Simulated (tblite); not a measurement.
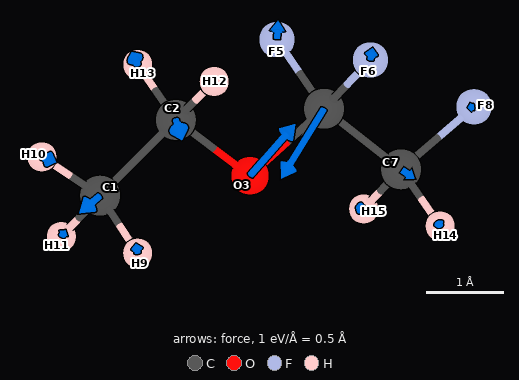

Starting geometry of C$_{4}$H$_{7}$F$_{3}$O with the computed forces as blue arrows. The picture is a ball-and-stick view, seen at a tilt.

Method: GFN2-xTB geometry optimisation, gas phase in tblite. 

**What follows when this structure is relaxed?**

It isn't relaxed: the largest force vector, on a C atom, is 2.44 eV/Å. The final displacements have little in common with the starting forces (cosine between the two patterns 0.28). Over 28 geometry steps the energy falls by 4.02 kcal/mol. The atom that moves furthest after the best rigid fit is an H atom (0.12 Å). By element the largest moves are H 0.12 Å, O 0.10 Å, F 0.10 Å, C 0.07 Å. Among the contacts that change: C–O 1.423 → 1.338 Å, C–F 1.336 → 1.367 Å, C–H 1.076 → 1.095 Å, C–H 1.095 → 1.086 Å. Bond angles that change, for instance: C–O–C 110.8° → 115.9°, F–C–F 108.4° → 103.5°, O–C–F 108.0° → 111.8°.

The GFN2-xTB geometry optimisation behind this (15 atoms in its input) needed 0.25 s of wall time on one thread of Arm Neoverse N1, with a peak memory of 0.18 GiB. The host was shared with other jobs.
